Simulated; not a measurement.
# CuRuSe2 (NaFeO2 type): one cell, many starting occupations (series 2)

Aim: start the open shells of CuRuSe2 (NaFeO2 type) from different occupation matrices at one fixed cell, and see in which states the SCF ends. Cell and atoms stay fixed. This structure was made by substitution into a known type, so it needn't be the compound's stable form.

Computed with an electronic-structure code (DFT PBE+U (U_eff = 5 eV on Ru d, around-mean-field double counting), plane waves, PAW, unless a step's input says otherwise).

## 1. The system as given

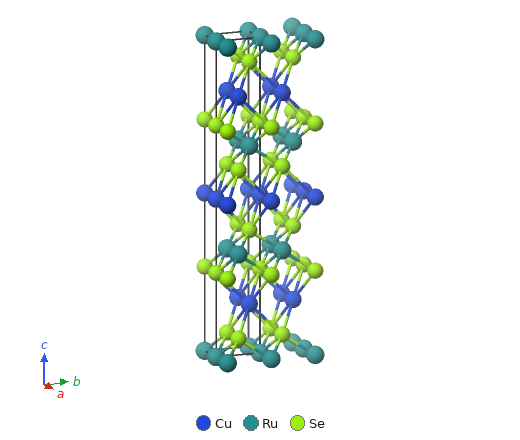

The starting structure, seen slightly off an axis (copper blue, ruthenium teal, selenium green). 2×2×1 cells are drawn. Atoms on the faces are drawn again on the opposite ones. The cell drawn here is the conventional one.

Structure file:

```cif
data_structure
_symmetry_space_group_name_H-M 'R-3m:H'
_symmetry_Int_Tables_number 166
_cell_length_a 3.8168
_cell_length_b 3.8168
_cell_length_c 20.7849
_cell_angle_alpha 90.000
_cell_angle_beta 90.000
_cell_angle_gamma 120.000
_cell_volume 262.23
loop_
_atom_site_label
_atom_site_type_symbol
_atom_site_symmetry_multiplicity
_atom_site_Wyckoff_symbol
_atom_site_fract_x
_atom_site_fract_y
_atom_site_fract_z
_atom_site_occupancy
Cu1 Cu 3 b 0.66667 0.33333 0.83333 1
Ru1 Ru 3 a 0.00000 0.00000 0.00000 1
Se1 Se 6 c 0.33333 0.66667 0.93337 1
```

Magnetic order typed: ferromagnetic.

The runs: from atoms, default search; random orbitals: single harmonics, second filling; random orbitals: single harmonics, first filling; random orbitals: fully mixed, one electron fewer; random orbitals: drawn by pairs, second filling.

An earlier series on this cell reached its lowest free state from «random orbitals: drawn by pairs, first filling», perhaps among other starts (it ended without moments).

## 2. From atoms, default search

File input.yaml:

```yaml
crystal:
  lattice:
    - [1.90842244, 1.10182821, 6.92830171]
    - [-1.90842244, 1.10182821, 6.92830171]
    - [0.0, -2.20365642, 6.92830171]
  atoms:
    - { symbol: Cu, position: [0.5, 0.5, 0.5] }
    - { symbol: Ru, position: [0.0, 0.0, 0.0], spin: 5.0 }
    - { symbol: Se, position: [0.2667, 0.2667, 0.2667] }
    - { symbol: Se, position: [0.7333, 0.7333, 0.7333] }
basis:
  ecutwfc: 420
  ecutrho_ratio: 4
kpoints:
  mp_grid: { grid: [6, 6, 6] }
hamiltonian:
  xc: pbe
  hubbard: { sites: [{ site: 1, l: d, u_eff: 5.0 }], double_counting: amf }
scf:
  occupations: { method: gaussian, width: 0.05 }
output:
  forces: true
  stress: true
  eigenvalues: true
  populations: true
  hubbard: { sites: [{ site: 1, l: d }] }
  write_density: true
  write_potential: true
  elf: true
  volumetric_format: npy
magnetization:
  spin_polarized: true
```

On the command line:

```sh
> dft run input.yaml --threads 2 --pin off --max-ram 3072MiB --backend cpu --events-out ev --progress --plain --runs-dir out
```

The program printed:

```text
Warning: RAYON_NUM_THREADS=2 ignored (pool sized by the plan → 2); use --threads N
basis.fft_grid_basis auto: the FFT boxes are laid along the combinations [[1, -1, 0], [0, 1, 0], [0, -1, 1]] of the cell's own vectors, 3.817, 7.270 and 3.817 Å long. The dense box has 27×50×27 points. Along the cell's own vectors, as sized, it would have 50×50×50, 3.43 times as many. Of the 12 symmetry operations that the crystal satisfies within crystal.symmetry.tolerance (time reversal apart; of a slab, those that keep its plane) the dense box along the cell's own vectors carries 12, and the one as laid loses 8 of those. basis.fft_grid_basis: typed keeps the cell's own vectors: state it where this run's energies or levels are differenced outside the engine with another run's, or held beside a run that keeps those vectors. Those combinations have planes normal to reciprocal vector 3, as the cell's own vectors have. Each planar average written beside output.write_density, output.write_potential has a row for each plane of the box: 27. The volumetric files lie along those combinations, not along the cell's own vectors: a cube or XSF file states them, and fields.json those of NumPy files.
Cu: projections on atomic orbitals take those of the free atom [Ne] 3s2 3p6 3d10 4s1, of charge +0.00 (hamiltonian.pseudopotentials.projection_atoms); the dataset's partial waves leave at most 2.0e-6 of an orbital's norm unspanned inside its sphere
Ru: projections on atomic orbitals take those of the free atom [Ar 3d10] 4s2 4p6 4d7 5s1, of charge +0.00 (hamiltonian.pseudopotentials.projection_atoms); the dataset's partial waves leave at most 8.1e-6 of an orbital's norm unspanned inside its sphere
Se: projections on atomic orbitals take those of the free atom [Ar] 3d10 4s2 4p4, of charge +0.00 (hamiltonian.pseudopotentials.projection_atoms); the dataset's partial waves leave at most 2.3e-6 of an orbital's norm unspanned inside its sphere
Engine: dft, x86_64-unknown-linux-gnu
Pseudopotentials: kind: paw
Pseudopotential: Cu, paw, valence charge 19, recommended cutoff 420 eV (normal), Cu.paw
Pseudopotential: Ru, paw, valence charge 16, recommended cutoff 420 eV (normal), Ru.paw
Pseudopotential: Se, paw, valence charge 16, recommended cutoff 420 eV (normal), Se.paw
Functional definition: PBE
  parameter kappa = 0.804
  parameter beta = 0.06672455060314922
  exchange = pbe_x(kappa = kappa, mu = beta*pi^2/3)
  correlation = pbe_c(beta = beta)
Crystal: 4 atoms, lattice volume = 87.411 Å³
Basis set: ecut = 420 eV, 1697 PW (Γ), FFT grids on a1−a2, a2, −a2+a3, exchange–correlation on 54×100×54 points (8 copies of the dense FFT grid, shifted against one another)
Bands: 44, of which v1, the nominal top of the filled ones, is band 34 counted from 1 (33 counted from 0)
Symmetry: 12 space group operations
Space group: R-3m (ITA 166), of the structure as read, at distance tolerance 4.4e-5 Å
Magnetic group: BNS 166.97 (UNI 1327), of the structure as read, at distance tolerance 4.4e-5 Å
k-points: 32 of 216
Non-local potential: Cu, projectors of the file, l = 0: 3, l = 1: 2, l = 2: 3, l = 3: 1
Non-local potential: Ru, projectors of the file, l = 0: 3, l = 1: 2, l = 2: 2, l = 3: 1
Non-local potential: Se, projectors of the file, l = 0: 2, l = 1: 2, l = 2: 3, l = 3: 1
PAW form: soft (Blöchl's): semilocal exchange-correlation on the pseudo side does not see the compensation charge
PAW one-centre angular grid: Cu, 590 points (default); XC on 64 Gauss nodes
PAW one-centre angular grid: Ru, 590 points (default); XC on 64 Gauss nodes
PAW one-centre angular grid: Se, 590 points (default); XC on 64 Gauss nodes
Initial density: superposition of atomic densities (chi_scale 0.1, normalization cell, long waves kept (reshape's long-wave potential 0.25 eV rms))
Starting moments: Σ|m| = 5 μB on 1 of 4 sites
Initial wavefunctions: pseudopotential atomic-orbital guess
Functional: x = pbe(κ = 0.804, μ = 0.2195149727645171), c = pbe(β = 0.06672455060314922)
SCF iter   1: F=—  HF=-23441.960890 eV  |F-HF|=—  |Δ(HF+E_count)|=         —  Δρ=1.19e-1 (↑1.19e-1 ↓4.09e-2)  dr2=2.82e1  dr2_m=3.91e0  M=2.950 μB ∫|m|=3.253 μB  β_m=0.30  ethr=3.10e-3  ⟨swp⟩=6.0  Hψ=10079  notcnv=0  defer=1
preconditioner: auto → Kerker (q_TF=auto, 2.610 Å⁻¹)  [metal: Δε(μ)=0.007 eV  Ē_g=9.717 eV  σ=0.050 eV  W_gap=0.08  n_scr=28 (ndim 8)  ℏωp=22.1 eV  f_vac=0.037  D(μ)=3.37/eV (n_scr^D=28)]
spin=Collinear: Kerker preconditioning applied to the charge; magnetization (m = ρ↑ − ρ↓) channel mixes plain (no charge-response kernel on spin).
SCF iter   2: F=—  HF=-23439.968749 eV  |F-HF|=—  |Δ(HF+E_count)|=    1.99e0  Δρ=7.18e-2 (↑7.18e-2 ↓4.82e-2)  dr2=3.48e0  dr2_m=2.73e0  M=2.357 μB ∫|m|=2.510 μB  β_m=0.30  ethr=3.10e-3  ⟨swp⟩=2.8  Hψ=5007  notcnv=0  defer=292
SCF iter   3: F=—  HF=-23440.183413 eV  |F-HF|=—  |Δ(HF+E_count)|=   2.15e-1  Δρ=6.07e-2 (↑5.05e-2 ↓6.07e-2)  dr2=4.31e-1  dr2_m=2.39e0  M=1.668 μB ∫|m|=1.847 μB  β_m=0.30  ethr=3.10e-3  ⟨swp⟩=2.0  Hψ=3713  notcnv=0  defer=314
SCF iter   4: F=—  HF=-23440.609156 eV  |F-HF|=—  |Δ(HF+E_count)|=   4.26e-1  Δρ=4.66e-2 (↑4.43e-2 ↓4.66e-2)  dr2=1.85e-1  dr2_m=1.59e0  M=1.438 μB ∫|m|=1.585 μB  β_m=0.30  ethr=6.43e-4  ⟨swp⟩=2.1  Hψ=3468  notcnv=0  defer=297
SCF iter   5: F=—  HF=-23440.975819 eV  |F-HF|=—  |Δ(HF+E_count)|=   3.67e-1  Δρ=4.09e-2 (↑4.09e-2 ↓3.68e-2)  dr2=5.71e-2  dr2_m=1.19e0  M=1.118 μB ∫|m|=1.287 μB  β_m=0.30  ethr=2.76e-4  ⟨swp⟩=2.3  Hψ=4268  notcnv=0  defer=307
SCF iter   6: F=—  HF=-23441.293072 eV  |F-HF|=—  |Δ(HF+E_count)|=   3.17e-1  Δρ=3.28e-2 (↑3.21e-2 ↓3.28e-2)  dr2=4.06e-2  dr2_m=8.20e-1  M=1.000 μB ∫|m|=1.104 μB  β_m=0.30  ethr=8.52e-5  ⟨swp⟩=2.5  Hψ=4342  notcnv=0  defer=297
SCF iter   7: F=—  HF=-23441.530374 eV  |F-HF|=—  |Δ(HF+E_count)|=   2.37e-1  Δρ=2.67e-2 (↑2.33e-2 ↓2.67e-2)  dr2=2.50e-2  dr2_m=4.97e-1  M=0.999 μB ∫|m|=1.060 μB  β_m=0.30  ethr=6.06e-5  ⟨swp⟩=2.0  Hψ=4900  notcnv=0  defer=297
SCF iter   8: F=—  HF=-23441.679513 eV  |F-HF|=—  |Δ(HF+E_count)|=   1.49e-1  Δρ=2.00e-2 (↑2.00e-2 ↓1.97e-2)  dr2=5.21e-3  dr2_m=3.12e-1  M=0.990 μB ∫|m|=1.035 μB  β_m=0.30  ethr=3.74e-5  ⟨swp⟩=2.0  Hψ=4805  notcnv=0  defer=303
Mixer restart at iter 8: flushing history
spin-set hold released at iteration 8 (site moments contracting): the magnetisation degrees of freedom join the quasi-Newton model from the next iteration; the mixer history was flushed
SCF iter   9: F=—  HF=-23441.788940 eV  |F-HF|=—  |Δ(HF+E_count)|=   1.09e-1  Δρ=1.67e-2 (↑1.61e-2 ↓1.67e-2)  dr2=1.02e-2  dr2_m=2.11e-1  M=0.958 μB ∫|m|=0.996 μB  β_m=0.47  ethr=7.78e-6  ⟨swp⟩=2.1  Hψ=4110  notcnv=0  defer=293
[... 30 lines left out ...]
SCF 1 converged in 32 iterations: F = -23442.152447 eV  dr2 = 2.79e-10
Symmetry: 4 space group operations
k-points: 68 of 216
Initial density: read from a saved state, or passed on in memory by an earlier SCF of this step, an earlier step, the calling program or the single point that the run made first
Starting moments: Σ|m| = 5 μB on 1 of 4 sites; this step starts from the density that it was given
Initial wavefunctions: those read from a saved state, or passed on in memory by an earlier step or the calling program
[... 2 lines left out ...]
preconditioner: auto → Kerker (q_TF=auto, 2.610 Å⁻¹)  [metal: Δε(μ)=0.043 eV  Ē_g=9.448 eV  σ=0.050 eV  W_gap=0.40  n_scr=28 (ndim 8)  ℏωp=22.1 eV  f_vac=0.038  D(μ)=3.45/eV (n_scr^D=28)]
spin=Collinear: Kerker preconditioning applied to the charge; magnetization (m = ρ↑ − ρ↓) channel mixes plain (no charge-response kernel on spin).
SCF iter   2: F=—  HF=-23442.152445 eV  |F-HF|=—  |Δ(HF+E_count)|=   2.19e-6  Δρ=6.18e-5 (↑6.18e-5 ↓5.62e-5)  dr2=1.76e-5  dr2_m=1.19e-7  M=0.000 μB ∫|m|=0.011 μB  ethr=1.49e-6  ⟨swp⟩=1.0  Hψ=16862  notcnv=0
SCF iter   3: F=—  HF=-23442.152445 eV  |F-HF|=—  |Δ(HF+E_count)|=   6.60e-7  Δρ=2.92e-5 (↑2.92e-5 ↓2.76e-5)  dr2=3.09e-6  dr2_m=1.56e-8  M=-0.000 μB ∫|m|=0.009 μB  ethr=3.02e-8  ⟨swp⟩=1.0  Hψ=12513  notcnv=0
SCF iter   4: F=—  HF=-23442.152447 eV  |F-HF|=—  |Δ(HF+E_count)|=   1.39e-6  Δρ=4.39e-6 (↑4.02e-6 ↓4.39e-6)  dr2=8.37e-8  dr2_m=1.05e-9  M=0.000 μB ∫|m|=0.003 μB  ethr=1.49e-10  ⟨swp⟩=1.6  Hψ=12750  notcnv=0
SCF iter   5: F=—  HF=-23442.152447 eV  |F-HF|=—  |Δ(HF+E_count)|=   1.29e-7  Δρ=1.75e-6 (↑1.75e-6 ↓1.47e-6)  dr2=7.00e-9  dr2_m=9.30e-10  M=0.000 μB ∫|m|=0.001 μB  ethr=1.47e-10  ⟨swp⟩=1.0  Hψ=16903  notcnv=0
SCF iter   6: F=-23442.152447 eV  HF=-23442.152447 eV  |F-HF|=3.71e-10  |Δ(HF+E_count)|=   1.88e-8  Δρ=4.95e-7 (↑4.22e-7 ↓4.95e-7)  dr2=5.15e-10  dr2_m=2.41e-11  M=-0.000 μB ∫|m|=0.000 μB  ethr=1.34e-11  ⟨swp⟩=1.0  Hψ=16926  notcnv=0
an SCF along what the orbitals of the run's state read of its open shells (or to have them read: on a GPU, or by another smearing), with 8 of the crystal's symmetry operations given up (68 k-points in place of 32), reached no lower state that the run goes on to. This is no proof of a minimum
Symmetry: 6 space group operations
k-points: 40 of 216
iter 1 solved again at ethr=1.00e-12 eV; its pass at ethr=1.49e-6 eV (dr2=2.79e-10 eV) is discarded
SCF iter   1: F=—  HF=-23442.152447 eV  |F-HF|=—  |Δ(HF+E_count)|=         —  Δρ=5.31e-7 (↑2.66e-7 ↓5.31e-7)  dr2=2.79e-10  dr2_m=4.92e-11  M=0.000 μB ∫|m|=0.000 μB  ethr=1.00e-12  ⟨swp⟩=1.0  Hψ=15195  notcnv=0
spin=Collinear: Kerker preconditioning applied to the charge; magnetization (m = ρ↑ − ρ↓) channel mixes plain (no charge-response kernel on spin).
SCF iter   2: F=—  HF=-23442.152447 eV  |F-HF|=—  |Δ(HF+E_count)|=   4.75e-7  Δρ=2.75e-5 (↑2.74e-5 ↓2.75e-5)  dr2=3.59e-6  dr2_m=7.67e-10  M=-0.000 μB ∫|m|=0.000 μB  ethr=1.49e-6  ⟨swp⟩=1.0  Hψ=9918  notcnv=0
SCF iter   3: F=—  HF=-23442.152447 eV  |F-HF|=—  |Δ(HF+E_count)|=   4.79e-7  Δρ=2.15e-6 (↑2.11e-6 ↓2.15e-6)  dr2=2.60e-8  dr2_m=1.05e-10  M=-0.000 μB ∫|m|=0.000 μB  ethr=1.49e-10  ⟨swp⟩=2.0  Hψ=7440  notcnv=0
SCF iter   4: F=-23442.152447 eV  HF=-23442.152447 eV  |F-HF|=1.06e-10  |Δ(HF+E_count)|=   4.51e-9  Δρ=1.82e-7 (↑1.82e-7 ↓1.66e-7)  dr2=1.37e-10  dr2_m=1.58e-12  M=0.000 μB ∫|m|=0.000 μB  ethr=4.69e-11  ⟨swp⟩=1.0  Hψ=7360  notcnv=0
an SCF along what the orbitals of the run's state read of its open shells (or to have them read: on a GPU, or by another smearing), with 6 of the crystal's symmetry operations given up (40 k-points in place of 32), reached no lower state that the run goes on to. This is no proof of a minimum
WARN: the starting moments were not kept: the SCF closed with an absolute magnetisation of 6.2e-5 μB, where they sum to 5 μB in size (1 site). That is at most 0.1 of that sum. Measured as dr2_m measures the in/out step, that magnetisation stands 1.0e-9 eV from none, at or under the dr2_threshold of 1.0e-7 eV: it is no larger than a step whose dr2_m would equal this threshold. The system may hold no moment; this SCF shows only that its start led to no more than that. To try another start: raise the starting moments (crystal.atoms[].spin, magnetization.per_species, magnetization.initial_magnetization, or on a non-collinear deck that types none of these the spinor_matrix: blocks that start its atoms; where the total moment is fixed, keep their sum and leave initial_magnetization as it is; typed ones take the place of any that the run laid by itself, positive ones on a crystal's lanthanoids without a Hubbard term where scf.initial_density.shell_occupations: [] is typed) or, if the notice of its spin-set hold's release reads "site moments contracting" or "site moments show no strong build", lengthen the hold (scf.mixing.spin_hold: { on: { confirm: 4 } }). Each may lead to a state that holds a moment. A second SCF, from the converged charge density, with the starting moments and any scf.initial_density.shell_occupations laid on it anew, would have followed, and was not run: the deck does not ask for one (magnetization.retry_lost_moments is false, the default). To let it run, set magnetization.retry_lost_moments: true and run the deck again, where that key's refused combinations let it; where memory then withholds it, that run's warning says so.
SCF converged after 32 iterations
Magnetization: 0.0000 μB (33.5000 up, 33.5000 down)
Absolute magnetization: 0.0001 μB (∫|ρ↑−ρ↓|, with the PAW one-centre terms)
Spin contamination: 0.0000 ħ² per cell (⟨S²⟩ above its minimum at these occupations)
Per-site moments (μB) at R_I (Å): [(6.086738276368302e-6, 1.2497528089101255), (3.6784093815197947e-6, 1.0736287535866207), (4.5156529390876835e-6, 1.0736287535866211), (4.515652938862746e-6, 1.0736287535866207)]
Free energy (F): -23442.152447 eV
Harris-Foulkes:  -23442.152447 eV  (|F-HF|=3.53e-10)
Internal energy: -23442.148128 eV  (E = F + TS)
E sigma→0 (E₀):  -23442.150288 eV
Entropy (-TS):   -0.004319 eV (-1.080 meV/atom)
Fermi energy:    9.294936 eV
--- Per-component energies (eV) ---
  E_band       = -1444.244335
  E_kinetic    = 1044.349229
  E_local      = -11685.690056  (includes V_loc(G=0)·N_el)
  E_nonlocal   = -434.606903
  E_hartree    = 5223.587053
  E_xc         = -480.356786
  E_vxc        = -540.119939  (∫ρ·V_xc dr)
  E_hubbard    = -2.084301  (on-site DFT+U / exact-exchange correction)
  E_vhub       = -4.168604  (the Hubbard potential's part of the band-sum identity)
  E_paw        = -8965.829897  (= ΣΔE_a)
  E_vpaw       = -271.179277  (= ΣTr[D̂ρ^β])
  E_aug_tail   = -0.001149  (compensation charges beyond the density's cutoff)
  E_ewald      = -8141.515319
  E_smearing   = -0.004319  (= −TS)
  E_closure    = 0.000000  (closes the sum)
  Σ components = -23442.152447   (vs F -23442.152447, Δ=0.00e0)
DFT+U double counting: amf (around mean field; hamiltonian.hubbard.double_counting)
--- Forces (eV/Å), atoms counted from 1 ---
  atom   1  Cu     0.00000000     0.00000000    -0.00000000
  atom   2  Ru    -0.00000000    -0.00000000     0.00000000
  atom   3  Se    -0.00000000    -0.00000000    -0.63216598
  atom   4  Se     0.00000000     0.00000000     0.63216598
  max |Σ_I F_I| component: 1.05e-30 eV/Å
--- Stress (GPa, compression-positive) ---
       -7.080960      -0.000000      -0.000000
       -0.000000      -7.080960      -0.000000
       -0.000000       0.000000      -8.390715
  P = ⅓ Tr σ = -7.5175 GPa (-75.175 kbar)
--- Band table (eV; the first three rows and the last of 64) ---
  k-point 0 ↑: bands = ["-101.5222", "-62.4315", "-58.9442", "-58.9442", "-58.9408", "-37.9172", "-37.9172", "-37.9164", "-37.9164", "-37.9149", "-37.9149", "-37.9059", "-37.9059", "-37.9058", "-37.9058", "-32.4635", "-32.4188", "-32.4188", "-3.9542", "-2.8045", "4.0643", "6.2990", "6.2990", "7.7943", "7.8698", "7.8698", "8.2790", "8.2790", "8.3838", "8.3838", "8.4389", "8.5622", "9.2730", "9.2730", "10.9534", "13.1465", "13.1465", "14.3703", "16.9767", "16.9767", "17.5106", "18.7309", "20.3426", "20.4637"]
  k-point 1 ↑: bands = ["-101.5223", "-62.4312", "-58.9442", "-58.9442", "-58.9408", "-37.9175", "-37.9173", "-37.9164", "-37.9162", "-37.9148", "-37.9147", "-37.9060", "-37.9058", "-37.9057", "-37.9056", "-32.4624", "-32.4243", "-32.4201", "-3.7334", "-2.7370", "4.4237", "5.8052", "6.5129", "7.1339", "7.5698", "7.8043", "7.8820", "8.2160", "8.2916", "8.3133", "8.4001", "8.6977", "9.2655", "9.4540", "11.3721", "12.7113", "12.8527", "15.2968", "16.5258", "17.7512", "17.8419", "17.8766", "18.7900", "19.5386"]
  k-point 2 ↑: bands = ["-101.5222", "-62.4307", "-58.9444", "-58.9442", "-58.9408", "-37.9178", "-37.9173", "-37.9165", "-37.9159", "-37.9146", "-37.9145", "-37.9060", "-37.9057", "-37.9056", "-37.9052", "-32.4602", "-32.4351", "-32.4225", "-3.2043", "-2.6333", "4.7949", "5.5410", "5.8024", "7.0176", "7.0889", "7.2810", "8.0216", "8.1864", "8.2103", "8.3594", "8.3930", "8.6831", "9.0337", "9.2027", "11.1293", "12.6454", "13.7052", "14.6053", "14.9571", "16.4085", "18.0147", "18.8218", "19.3163", "19.5465"]
  k-point 31 ↓: bands = ["-101.5222", "-62.4315", "-58.9441", "-58.9441", "-58.9408", "-37.9172", "-37.9172", "-37.9164", "-37.9164", "-37.9149", "-37.9149", "-37.9059", "-37.9059", "-37.9058", "-37.9058", "-32.4635", "-32.4188", "-32.4188", "-3.8732", "-2.9397", "4.8797", "6.2189", "6.3400", "6.3400", "7.9422", "7.9422", "8.0649", "8.0649", "8.2053", "8.2572", "8.2572", "8.8410", "9.5757", "9.5757", "12.9257", "12.9789", "12.9789", "14.3335", "14.9690", "18.0864", "18.0864", "18.6607", "18.6607", "20.2199"]
Occupation matrices written to <dir>
--- Löwdin populations: 4 sites ---
  site symbol       q [e]    m [muB]
     0     Cu     18.4892     0.0000
     1     Ru     15.6868     0.0000
     2     Se     16.3283     0.0000
     3     Se     16.3283     0.0000
  spilling = 0.002499 (of n_electrons = 67.000000)
--- Occupation matrices: 1 shell (run DFT+U table (all-electron-ortho-atomic); ε = 5.75e-4) ---
  Ru1 d_4D: site group D3d (-3m)
  Ru1 d_4D up     Tr n = 3.5655  λ = 0.360 0.360 0.931 0.958 0.958  [2× xz 0.33 (Eg 1.00) Eg(1.00) | z2 1.00 (T2g 1.00) A1g(1.00) | 2× x2-y2 0.33 (T2g 1.00) Eg(1.00)]
  Ru1 d_4D dn     Tr n = 3.5655  λ = 0.360 0.360 0.931 0.958 0.958  [2× xz 0.33 (Eg 1.00) Eg(1.00) | z2 1.00 (T2g 1.00) A1g(1.00) | 2× x2-y2 0.33 (T2g 1.00) Eg(1.00)]
  Tr n, λ and their labels are of the run-group-symmetrised matrices; stabiliser: 24 of 24 elements of G0×{1,Θ} (closed), max defect 4.9e-5 at τ = 1.2e-4
```

Wall time 2.9 min (2 threads of Intel Xeon Platinum 8375C at 2.90GHz (Ice Lake), shared host); peak memory 1.7 GiB.

End state: no gap, pressure -7.5 GPa, no moment over 0.05 μB in any sphere, largest force component 0.63 eV/Å, 12 symmetry operations imposed.

How the shells are filled (orbitals counted by the eigenvalues of the occupation matrices):

| shell | channel | electrons | over 0.8 | 0.2 to 0.8 | under 0.2 |
| --- | --- | --- | --- | --- | --- |
| Ru 4d (atom 2) | up | 3.57 | 3 | 2 | 0 |
| Ru 4d (atom 2) | down | 3.57 | 3 | 2 | 0 |

The maps below are laid out on this run's own conventional cell (a, b, c = 3.817, 3.817, 20.785 Å).

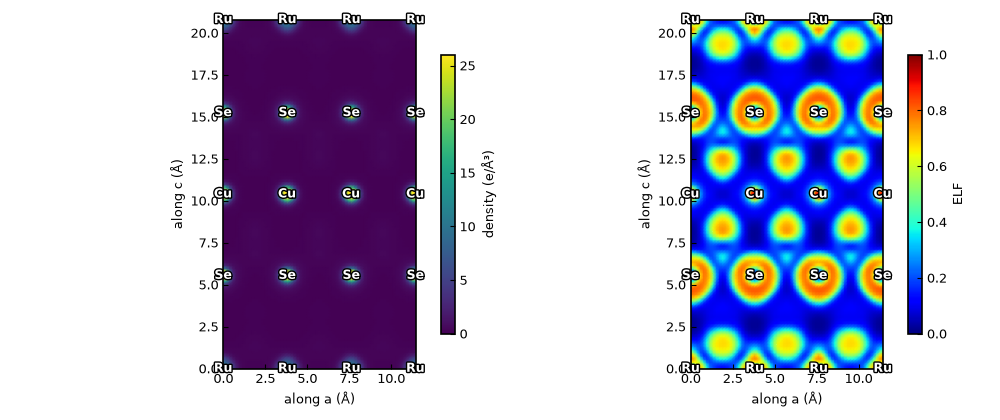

Density (left) and ELF (right) in a lattice plane of the grid's cell (edges 3.82 and 20.78 Å, at 0.000 of the third edge), which holds Cu and Ru and Se. Only atoms in the plane are labelled; the density scale stops at 26.02 e/Å³. Both are smooth fields of the valence electrons: close to the nuclei they are not physical.

The highest ELF values outside the cores: 0.82 on the Se–Ru line, 0.9 Å from Se; 0.82 in the shell around Se, 0.8 Å from Se; 0.81 beside Se, off the lines to its neighbours, 0.9 Å from Se.

(Part 1 of 2 ends here.)
